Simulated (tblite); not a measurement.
**Energy and gradient calculation of GaNH5Cl (charge +1)**

- system: GaNH5Cl, charge +1, multiplicity 2
- method: GFN2-xTB, U-SCC (tblite 0.8.0)

The geometry is that of the parent species in another charge or spin state. The geometry comes from this level: GFN2-xTB.

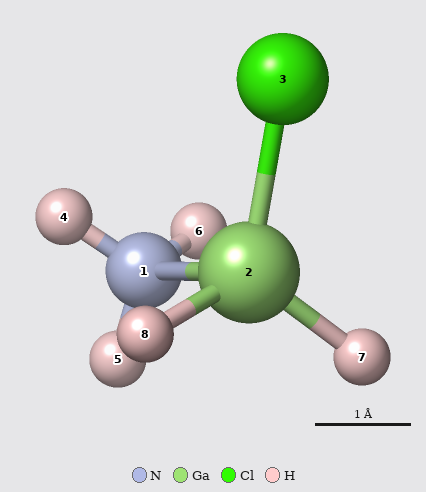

*The input geometry (ball-and-stick view, seen at a tilt; atoms are numbered from 1 in the order of the input). Sticks mark near contacts.*

### Input file (run.py)
```python
import json
import numpy as np
from ase import Atoms
from tblite.ase import TBLite
from ase.units import Hartree
from ase.units import Debye

molecule = Atoms(
    symbols=["N", "Ga", "Cl", "H", "H", "H", "H", "H"],
    positions=[
        [-0.742650, 0.702950, -0.310670],
        [0.693760, -0.846270, 0.301920],
        [2.315930, 0.340840, 0.834660],
        [-0.923310, 1.339700, 0.465250],
        [-1.633080, 0.315970, -0.618140],
        [-0.352710, 1.251610, -1.077040],
        [0.778080, -1.617670, -1.041550],
        [-0.136030, -1.487120, 1.445580],
    ],
)
start = molecule.get_positions()

molecule.calc = TBLite(
    method="GFN2-xTB",
    charge=1,
    multiplicity=2,
    accuracy=0.1,
    spin_polarization=1.0,
)
print(f"Energy: {molecule.get_potential_energy() / Hartree:.6f} Eh")
print(f"Dipole: {np.linalg.norm(molecule.get_dipole_moment()) / Debye:.4f} D")
print("Charges:", np.round(molecule.get_charges(), 4))
print("Forces (eV/angstrom):")
for a, F in zip(molecule, molecule.get_forces()):
    print(f"{a.symbol:<2} {F[0]:11.6f} {F[1]:11.6f} {F[2]:11.6f}")
json.dump(dict(energy=molecule.get_potential_energy(), forces=molecule.get_forces().tolist(), dipole=molecule.get_dipole_moment().tolist(), charges=molecule.get_charges().tolist(),
               symbols=molecule.get_chemical_symbols(), start=start.tolist(), final=molecule.positions.tolist()), open("results.json", "w"))
```

Launched with:
```bash
python run.py
```

### The program's output
```
------------------------------------------------------------
  cycle        total energy    energy error   density error
------------------------------------------------------------
      1     -10.65185753913  -1.0718083E+01   3.0626957E-01
      2     -10.70132391536  -4.9466376E-02   1.6679546E-01
      3     -10.74744196711  -4.6118052E-02   1.3521730E-01
      4     -10.75902753770  -1.1585571E-02   1.1085508E-01
      5     -10.76226273806  -3.2352004E-03   9.7352961E-02
      6     -10.77137942903  -9.1166910E-03   3.8469242E-02
      7     -10.77100355342   3.7587561E-04   4.2945879E-02
      8     -10.77197243687  -9.6888346E-04   3.1337060E-02
      9     -10.77275463445  -7.8219758E-04   1.6564793E-02
     10     -10.77300504562  -2.5041116E-04   7.0348865E-03
     11     -10.77307337528  -6.8329660E-05   4.1911750E-03
     12     -10.77309927623  -2.5900956E-05   1.0107004E-03
     13     -10.77309926273   1.3506064E-08   9.6633474E-04
     14     -10.77309958486  -3.2213654E-07   1.5596257E-04
     15     -10.77309934153   2.4332819E-07   4.5604728E-04
     16     -10.77309961368  -2.7214701E-07   1.5766343E-04
     17     -10.77309963715  -2.3469340E-08   5.0349571E-05
     18     -10.77309964033  -3.1756215E-09   7.7441298E-06
     19     -10.77309963904   1.2860681E-09   3.3454408E-05
     20     -10.77309964039  -1.3525145E-09   4.4651646E-06
     21     -10.77309964040  -4.6842530E-12   4.4566789E-06
     22     -10.77309964042  -2.6091129E-11   7.8145559E-08
------------------------------------------------------------

 total:                                   0.021 sec
Energy: -10.773100 Eh
Dipole: 0.9698 D
Charges: [-0.303   0.1102  0.0745  0.255   0.2534  0.2549  0.1775  0.1776]
Forces (eV/angstrom):
N     0.425802   -0.640664    0.186860
Ga    0.171739    1.051506    0.011423
Cl    0.053378   -0.164084    0.028097
H    -0.121007    0.208027    0.045784
H    -0.274383    0.099705   -0.105893
H    -0.057955    0.199200   -0.131117
H    -0.010121   -0.390188   -0.258720
H    -0.187453   -0.363501    0.223565
```

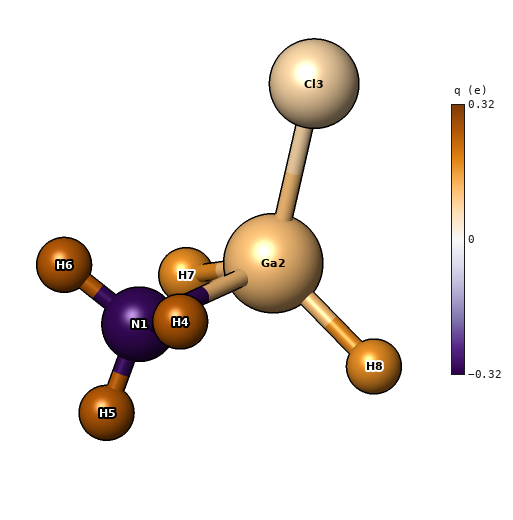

*Mulliken charges, as the colour of each atom (ball-and-stick view, seen at a tilt; atoms are numbered from 1 in the order of the input).*

By element: N −0.30, Ga +0.11, Cl +0.07 and H +0.18 to +0.25 e.

### Key numbers

- outcome: converged
- total energy: −10.773100 hartree
- largest force: 1.065 eV/Å
- hardware: 1 thread of Intel Xeon @ 2.50GHz (Skylake/Cascade Lake), 189 GiB of memory available, shared host
- peak memory: 0.066 GiB

Timing: the tblite run behind this (8 atoms in its input) took 0.41 s (wall time) on one thread of Intel Xeon at 2.5 GHz (Skylake/Cascade Lake). The machine was shared with other jobs, which can slow a run.
